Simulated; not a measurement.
MgCl$_{2}$O$_{8}$: geometry relaxation (part 1 of 3)

MgCl$_{2}$O$_{8}$ (22 atoms in the cell), computed with DFT, PBE, plane-wave PAW, default files, scalar-relativistic, no spin polarisation.

The structure derives from an entry of the Crystallography Open Database. It belongs to a series of runs on one base structure; here: ions relaxed at fixed cell.

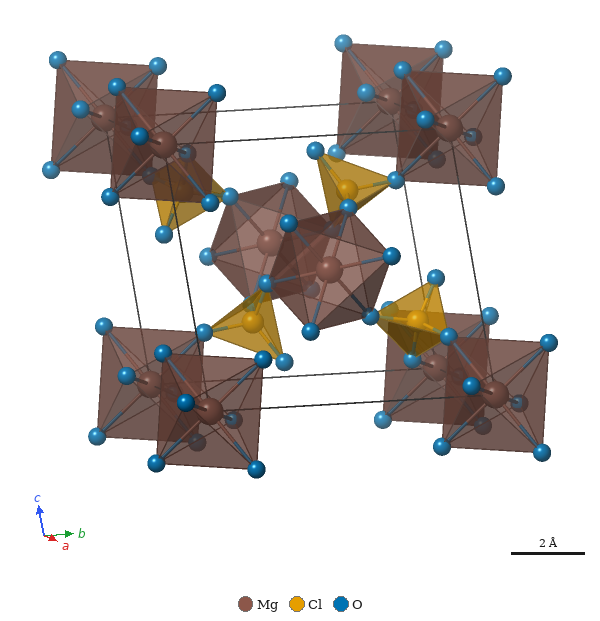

*The starting structure (polyhedral view of the cell of the calculation, seen slightly off an axis; polyhedra are completed across the faces of the cell).*

### Key numbers

```tsv
quantity	value
outcome	converged
space group (tolerance 0.01 Å)	P2₁/c (14)
electrons treated	144
free energy	−17214.1153 eV
Fermi energy	5.041 eV
gap on the k-point mesh	5.55 eV
pressure	2.57 GPa
final volume	282.14 Å³
field gradient V_zz (10²¹ V/m²)	Mg −0.21, Mg −0.21, Cl −2.08, Cl −2.08, Cl −2.08, Cl −2.08, O 19.89, O 19.89 (the first 8 of 22 sites)
largest force (length of the vector) at the end	0.007 eV/Å
final cell	a = 4.857 Å, b = 8.417 Å, c = 7.873 Å, α = 90.00°, β = 118.77°, γ = 90.00°
hardware	2 threads of Intel Xeon @ 2.50GHz (Skylake/Cascade Lake), 189 GiB of memory available, shared host
wall time	3.8 min (CPU time 7.3 min)
peak memory	1 GiB
```

### Remarks

Warnings of the run: the SCF threshold is looser than advised for the printed stress.

### Input file
```yaml
crystal:
  lattice:
    - [4.85705, 0.0, 0.0]
    - [0.0, 8.41719, 0.0]
    - [-3.7892867554, 0.0, 6.9011297876]
  atoms:
    - { symbol: Mg, position: [0.0, 0.0, 0.0] }
    - { symbol: Mg, position: [0.0, 0.5, 0.5] }
    - { symbol: Cl, position: [0.3101, 0.333, 0.2442] }
    - { symbol: Cl, position: [0.6899, 0.833, 0.2558] }
    - { symbol: Cl, position: [0.6899, 0.667, 0.7558] }
    - { symbol: Cl, position: [0.3101, 0.167, 0.7442] }
    - { symbol: O, position: [0.2717, 0.1649, 0.2119] }
    - { symbol: O, position: [0.7283, 0.6649, 0.2881] }
    - { symbol: O, position: [0.7283, 0.8351, 0.7881] }
    - { symbol: O, position: [0.2717, 0.3351, 0.7119] }
    - { symbol: O, position: [0.064, 0.3853, 0.2817] }
    - { symbol: O, position: [0.936, 0.8853, 0.2183] }
    - { symbol: O, position: [0.936, 0.6147, 0.7183] }
    - { symbol: O, position: [0.064, 0.1147, 0.7817] }
    - { symbol: O, position: [0.6143, 0.3493, 0.4192] }
    - { symbol: O, position: [0.3857, 0.8493, 0.0808] }
    - { symbol: O, position: [0.3857, 0.6507, 0.5808] }
    - { symbol: O, position: [0.6143, 0.1507, 0.9192] }
    - { symbol: O, position: [0.3005, 0.4203, 0.0882] }
    - { symbol: O, position: [0.6995, 0.9203, 0.4118] }
    - { symbol: O, position: [0.6995, 0.5797, 0.9118] }
    - { symbol: O, position: [0.3005, 0.0797, 0.5882] }
kpoints:
  mp_grid: { grid: [6, 3, 4] }
scf:
  occupations: { method: fermi_dirac, width: 0.02 }
hamiltonian:
  xc: pbe
  pseudopotentials: { kind: paw }
output:
  forces: true
  stress: true
  populations: true
  efg:
    quadrupole_moments_barn: { Mg: 0.1994, Cl: -0.08112, O: -0.02558 }
    contact_densities: true
relax:
  f_tol: 0.02
  max_steps: 60
```

Launched with:
```bash
dft run input.yaml --threads 2 --pin off --max-ram 5120MiB --backend cpu --events-out ev --progress --plain --runs-dir out
```

### Output
```
Warning: output.stress: scf.convergence.dr2_threshold = 1e-7 eV (the SCF's general default) is looser than the 2.2e-9 eV advised for a printed stress (1e-10 eV for each atom of the cell: 22). What an SCF threshold leaves in a stress goes as its square root, and in the free energy as the threshold itself, and one threshold admits the most on a small cell: of the crystals measured, under no hybrid functional and no lock of the moments, on runs that ended without the residual-converged pass, on stresses that held no estimate of that error, the worst erred by over 100 MPa in a component at 1e-7 eV an atom and by under 5 at 1e-10. Every solve of this run answers to scf.convergence.dr2_threshold, and the tensor of one is reported: a single SCF on the reported geometry and on this run's grids (its basis.xc_grid and basis.ecutrho_ratio typed), with scf.convergence.dr2_threshold at 2.2e-9 eV or tighter, prints it and tightens no other solve. Else set scf.convergence.dr2_threshold to 2.2e-9 eV or tighter. The threshold is an SCF's pass mark: one that does not reach it within its budget of iterations ends unconverged, or closes short of it on a stop that the run arms, and scf.convergence.dr2_threshold's page says what that costs each kind of run
Engine: dft, x86_64-unknown-linux-gnu
Pseudopotentials: kind: paw
Pseudopotential: Mg, paw, valence charge 10, recommended cutoff 420 eV (normal), Mg.paw
Pseudopotential: Cl, paw, valence charge 7, recommended cutoff 420 eV (normal), Cl.paw
Pseudopotential: O, paw, valence charge 6, recommended cutoff 420 eV (normal), O.paw
Functional definition: PBE
  parameter kappa = 0.804
  parameter beta = 0.06672455060314922
  exchange = pbe_x(kappa = kappa, mu = beta*pi^2/3)
  correlation = pbe_c(beta = beta)
Crystal: 22 atoms, lattice volume = 282.137 Å³
Basis set: ecut = 420 eV, 5525 PW (Γ), exchange–correlation on 72×120×108 points (8 copies of the dense FFT grid, shifted against one another)
Bands: 94, of which v1, the nominal top of the filled ones, is band 72 counted from 1 (71 counted from 0)
Symmetry: 4 space group operations
Space group: P21/c (ITA 14), of the structure as read, at distance tolerance 6.6e-5 Å
k-points: 28 of 72
Non-local potential: Mg, projectors of the file, l = 0: 3, l = 1: 2, l = 2: 1
Non-local potential: Cl, projectors of the file, l = 0: 2, l = 1: 2, l = 2: 2
Non-local potential: O, projectors of the file, l = 0: 2, l = 1: 2, l = 2: 1
PAW form: soft (Blöchl's): semilocal exchange-correlation on the pseudo side does not see the compensation charge
PAW one-centre angular grid: Mg, 110 points (default); XC on 64 Gauss nodes
PAW one-centre angular grid: Cl, 110 points (default); XC on 64 Gauss nodes
PAW one-centre angular grid: O, 110 points (default); XC on 64 Gauss nodes
Initial density: superposition of atomic densities (neutral atoms: chi_scale 0, normalization atom), corrected by the library's trained network
Initial wavefunctions: pseudopotential atomic-orbital guess
Functional: x = pbe(κ = 0.804, μ = 0.2195149727645171), c = pbe(β = 0.06672455060314922)
SCF iter   1: F=—  HF=-17213.690815 eV  |F-HF|=—  |Δ(HF+E_count)|=         —  Δρ=3.69e-3  dr2=2.59e-2  ethr=1.77e-3  ⟨swp⟩=6.0  Hψ=11901  notcnv=0  defer=42
preconditioner: auto → Resta (q_TF=auto, 2.439 Å⁻¹)  ε∞=3.1  [insulator: Δε(μ)=6.003 eV  Ē_g=17.095 eV  σ=0.020 eV  W_gap=1.00  n_scr=68 (ndim 8)  ℏωp=25.0 eV  f_vac=0.170  D(μ)=0.00/eV (n_scr^D=0)  ε∞_Penn≈3.1]
SCF iter   2: F=—  HF=-17213.711773 eV  |F-HF|=—  |Δ(HF+E_count)|=   2.10e-2  Δρ=2.08e-3  dr2=6.12e-3  ethr=1.80e-5  ⟨swp⟩=2.0  Hψ=5038  notcnv=0  defer=422
SCF iter   3: F=—  HF=-17213.716385 eV  |F-HF|=—  |Δ(HF+E_count)|=   4.61e-3  Δρ=7.85e-4  dr2=1.73e-3  ethr=4.25e-6  ⟨swp⟩=2.0  Hψ=4188  notcnv=0  defer=422
SCF iter   4: F=—  HF=-17213.717060 eV  |F-HF|=—  |Δ(HF+E_count)|=   6.75e-4  Δρ=1.95e-4  dr2=1.13e-4  ethr=1.20e-6  ⟨swp⟩=2.0  Hψ=3220  notcnv=0  defer=422
SCF iter   5: F=—  HF=-17213.717067 eV  |F-HF|=—  |Δ(HF+E_count)|=   6.06e-6  Δρ=9.42e-5  dr2=2.73e-5  ethr=7.84e-8  ⟨swp⟩=2.0  Hψ=3670  notcnv=0  defer=422
SCF iter   6: F=-17213.717065 eV  HF=-17213.717068 eV  |F-HF|=3.04e-6  |Δ(HF+E_count)|=   1.93e-6  Δρ=5.05e-5  dr2=5.77e-6  ethr=6.94e-9  ⟨swp⟩=4.0  Hψ=8568  notcnv=0
SCF 1 converged in 6 iterations: F = -17213.717065 eV  dr2 = 5.77e-6
  greatest PAW one-centre occupation: 1.000 electrons in one spin orbital (limit 2), on the Mg atom at site 1 (counted from 0), in its partial waves of l = 0
relax step   1: F+E_penalty+E_count = -17213.71706544 eV  Δ(F+E_penalty+E_count) = +0.000e0 eV  max|allowed force component| = 1.744e0 eV/Å  Δτ_max = 0.0000 Å  (6 SCF iters, dr2 threshold 1.00e-5 eV, accepted)
Initial density: handed on by an earlier stage of this run
Initial wavefunctions: those handed on with the density
iter 1 solved again at ethr=2.10e-5 eV; its pass at ethr=3.10e-3 eV (dr2=3.02e-2 eV) is discarded
SCF iter   1: F=—  HF=-17213.938708 eV  |F-HF|=—  |Δ(HF+E_count)|=         —  Δρ=4.83e-3  dr2=3.32e-2  ethr=2.10e-5  ⟨swp⟩=2.0  Hψ=7745  notcnv=0  defer=430
preconditioner: auto → Resta (q_TF=auto, 2.439 Å⁻¹)  ε∞=3.2  [insulator: Δε(μ)=5.858 eV  Ē_g=16.940 eV  σ=0.020 eV  W_gap=1.00  n_scr=68 (ndim 8)  ℏωp=25.0 eV  f_vac=0.169  D(μ)=0.00/eV (n_scr^D=0)  ε∞_Penn≈3.2]
SCF iter   2: F=—  HF=-17213.929136 eV  |F-HF|=—  |Δ(HF+E_count)|=   9.57e-3  Δρ=2.06e-3  dr2=4.62e-3  ethr=2.10e-5  ⟨swp⟩=2.1  Hψ=3507  notcnv=0  defer=430
SCF iter   3: F=—  HF=-17213.928145 eV  |F-HF|=—  |Δ(HF+E_count)|=   9.90e-4  Δρ=3.80e-4  dr2=1.53e-4  ethr=3.21e-6  ⟨swp⟩=2.4  Hψ=3977  notcnv=0  defer=430
SCF iter   4: F=—  HF=-17213.928147 eV  |F-HF|=—  |Δ(HF+E_count)|=   2.05e-6  Δρ=1.53e-4  dr2=3.95e-5  ethr=6.94e-8  ⟨swp⟩=3.0  Hψ=9732  notcnv=0
SCF iter   5: F=-17213.928143 eV  HF=-17213.928143 eV  |F-HF|=3.41e-7  |Δ(HF+E_count)|=   4.22e-6  Δρ=3.27e-5  dr2=2.77e-6  ethr=2.74e-8  ⟨swp⟩=4.0  Hψ=7223  notcnv=0
SCF 2 converged in 5 iterations: F = -17213.928143 eV  dr2 = 2.77e-6
relax step   2: F+E_penalty+E_count = -17213.92814267 eV  Δ(F+E_penalty+E_count) = -2.111e-1 eV  max|allowed force component| = 1.064e0 eV/Å  Δτ_max = 0.0141 Å  (5 SCF iters, dr2 threshold 1.00e-4 eV, accepted)
SCF iter   1: F=—  HF=-17214.127793 eV  |F-HF|=—  |Δ(HF+E_count)|=         —  Δρ=9.59e-3  dr2=1.14e-1  ethr=1.15e-3  ⟨swp⟩=4.0  Hψ=5914  notcnv=0  defer=467
preconditioner: auto → Resta (q_TF=auto, 2.439 Å⁻¹)  ε∞=3.2  [insulator: Δε(μ)=5.577 eV  Ē_g=16.690 eV  σ=0.020 eV  W_gap=1.00  n_scr=68 (ndim 8)  ℏωp=25.0 eV  f_vac=0.167  D(μ)=0.00/eV (n_scr^D=0)  ε∞_Penn≈3.2]
SCF iter   2: F=—  HF=-17214.097410 eV  |F-HF|=—  |Δ(HF+E_count)|=   3.04e-2  Δρ=4.31e-3  dr2=1.78e-2  ethr=7.94e-5  ⟨swp⟩=3.2  Hψ=4464  notcnv=0  defer=467
SCF iter   3: F=—  HF=-17214.093952 eV  |F-HF|=—  |Δ(HF+E_count)|=   3.46e-3  Δρ=9.96e-4  dr2=1.38e-3  ethr=1.23e-5  ⟨swp⟩=2.2  Hψ=3708  notcnv=0  defer=467
SCF iter   4: F=—  HF=-17214.093815 eV  |F-HF|=—  |Δ(HF+E_count)|=   1.36e-4  Δρ=4.40e-4  dr2=3.35e-4  ethr=9.59e-7  ⟨swp⟩=2.0  Hψ=3956  notcnv=0  defer=467
SCF iter   5: F=—  HF=-17214.093781 eV  |F-HF|=—  |Δ(HF+E_count)|=   3.47e-5  Δρ=1.34e-4  dr2=3.45e-5  ethr=4.92e-8  ⟨swp⟩=3.1  Hψ=8926  notcnv=0
SCF iter   6: F=-17214.093782 eV  HF=-17214.093783 eV  |F-HF|=1.83e-6  |Δ(HF+E_count)|=   2.69e-6  Δρ=3.94e-5  dr2=4.29e-6  ethr=2.40e-8  ⟨swp⟩=3.9  Hψ=6725  notcnv=0
SCF 3 converged in 6 iterations: F = -17214.093782 eV  dr2 = 4.29e-6
relax step   3: F+E_penalty+E_count = -17214.09378160 eV  Δ(F+E_penalty+E_count) = -1.656e-1 eV  max|allowed force component| = 1.627e-1 eV/Å  Δτ_max = 0.0301 Å  (6 SCF iters, dr2 threshold 7.08e-5 eV, accepted)
SCF iter   1: F=—  HF=-17214.117824 eV  |F-HF|=—  |Δ(HF+E_count)|=         —  Δρ=9.89e-3  dr2=7.26e-2  ethr=1.78e-3  ⟨swp⟩=4.0  Hψ=6198  notcnv=0  defer=474
preconditioner: auto → Resta (q_TF=auto, 2.439 Å⁻¹)  ε∞=3.2  [insulator: Δε(μ)=5.589 eV  Ē_g=16.712 eV  σ=0.020 eV  W_gap=1.00  n_scr=68 (ndim 8)  ℏωp=25.0 eV  f_vac=0.166  D(μ)=0.00/eV (n_scr^D=0)  ε∞_Penn≈3.2]
SCF iter   2: F=—  HF=-17214.108445 eV  |F-HF|=—  |Δ(HF+E_count)|=   9.38e-3  Δρ=5.17e-3  dr2=2.23e-2  ethr=5.04e-5  ⟨swp⟩=2.0  Hψ=3246  notcnv=0  defer=474
SCF iter   3: F=—  HF=-17214.106576 eV  |F-HF|=—  |Δ(HF+E_count)|=   1.87e-3  Δρ=1.69e-3  dr2=6.30e-3  ethr=1.55e-5  ⟨swp⟩=2.0  Hψ=3532  notcnv=0  defer=474
SCF iter   4: F=—  HF=-17214.105202 eV  |F-HF|=—  |Δ(HF+E_count)|=   1.37e-3  Δρ=3.97e-4  dr2=1.95e-4  ethr=4.37e-6  ⟨swp⟩=2.0  Hψ=3980  notcnv=0  defer=474
SCF iter   5: F=—  HF=-17214.105346 eV  |F-HF|=—  |Δ(HF+E_count)|=   1.44e-4  Δρ=1.18e-4  dr2=3.39e-5  ethr=1.35e-7  ⟨swp⟩=2.0  Hψ=3949  notcnv=0  defer=474
SCF iter   6: F=—  HF=-17214.105346 eV  |F-HF|=—  |Δ(HF+E_count)|=   2.83e-7  Δρ=6.78e-5  dr2=6.66e-6  ethr=2.36e-8  ⟨swp⟩=2.0  Hψ=3433  notcnv=0  defer=474
SCF iter   7: F=—  HF=-17214.105346 eV  |F-HF|=—  |Δ(HF+E_count)|=   1.60e-8  Δρ=3.45e-5  dr2=2.05e-6  ethr=1.15e-9  ⟨swp⟩=4.5  Hψ=8605  notcnv=0
SCF iter   8: F=-17214.105346 eV  HF=-17214.105346 eV  |F-HF|=1.88e-8  |Δ(HF+E_count)|=   3.28e-8  Δρ=5.67e-6  dr2=7.39e-8  ethr=1.15e-9  ⟨swp⟩=4.0  Hψ=8333  notcnv=0
SCF 4 converged in 8 iterations: F = -17214.105346 eV  dr2 = 7.39e-8
relax step   4: F+E_penalty+E_count = -17214.10534566 eV  Δ(F+E_penalty+E_count) = -1.156e-2 eV  max|allowed force component| = 1.023e-1 eV/Å  Δτ_max = 0.0594 Å  (8 SCF iters, dr2 threshold 1.65e-6 eV, accepted)
SCF iter   1: F=—  HF=-17214.121395 eV  |F-HF|=—  |Δ(HF+E_count)|=         —  Δρ=8.52e-3  dr2=5.38e-2  ethr=2.97e-4  ⟨swp⟩=4.1  Hψ=6910  notcnv=0  defer=473
preconditioner: auto → Resta (q_TF=auto, 2.439 Å⁻¹)  ε∞=3.2  [insulator: Δε(μ)=5.562 eV  Ē_g=16.698 eV  σ=0.020 eV  W_gap=1.00  n_scr=68 (ndim 8)  ℏωp=25.0 eV  f_vac=0.165  D(μ)=0.00/eV (n_scr^D=0)  ε∞_Penn≈3.2]
SCF iter   2: F=—  HF=-17214.113882 eV  |F-HF|=—  |Δ(HF+E_count)|=   7.51e-3  Δρ=4.34e-3  dr2=1.36e-2  ethr=3.74e-5  ⟨swp⟩=2.2  Hψ=3556  notcnv=0  defer=473
SCF iter   3: F=—  HF=-17214.113275 eV  |F-HF|=—  |Δ(HF+E_count)|=   6.07e-4  Δρ=1.11e-3  dr2=2.56e-3  ethr=9.45e-6  ⟨swp⟩=2.0  Hψ=3690  notcnv=0  defer=473
SCF iter   4: F=—  HF=-17214.112718 eV  |F-HF|=—  |Δ(HF+E_count)|=   5.57e-4  Δρ=2.49e-4  dr2=9.24e-5  ethr=1.78e-6  ⟨swp⟩=2.1  Hψ=3906  notcnv=0  defer=473
SCF iter   5: F=—  HF=-17214.112903 eV  |F-HF|=—  |Δ(HF+E_count)|=   1.85e-4  Δρ=7.00e-5  dr2=1.18e-5  ethr=6.42e-8  ⟨swp⟩=2.0  Hψ=3932  notcnv=0  defer=473
SCF iter   6: F=—  HF=-17214.112904 eV  |F-HF|=—  |Δ(HF+E_count)|=   1.33e-6  Δρ=3.10e-5  dr2=1.97e-6  ethr=8.21e-9  ⟨swp⟩=2.0  Hψ=3740  notcnv=0  defer=473
SCF iter   7: F=-17214.112905 eV  HF=-17214.112905 eV  |F-HF|=5.23e-8  |Δ(HF+E_count)|=   7.15e-7  Δρ=1.01e-5  dr2=2.59e-7  ethr=4.54e-10  ⟨swp⟩=4.0  Hψ=8568  notcnv=0
SCF 5 converged in 7 iterations: F = -17214.112905 eV  dr2 = 2.59e-7
relax step   5: F+E_penalty+E_count = -17214.11290490 eV  Δ(F+E_penalty+E_count) = -7.559e-3 eV  max|allowed force component| = 5.638e-2 eV/Å  Δτ_max = 0.0351 Å  (7 SCF iters, dr2 threshold 6.54e-7 eV, accepted)
```
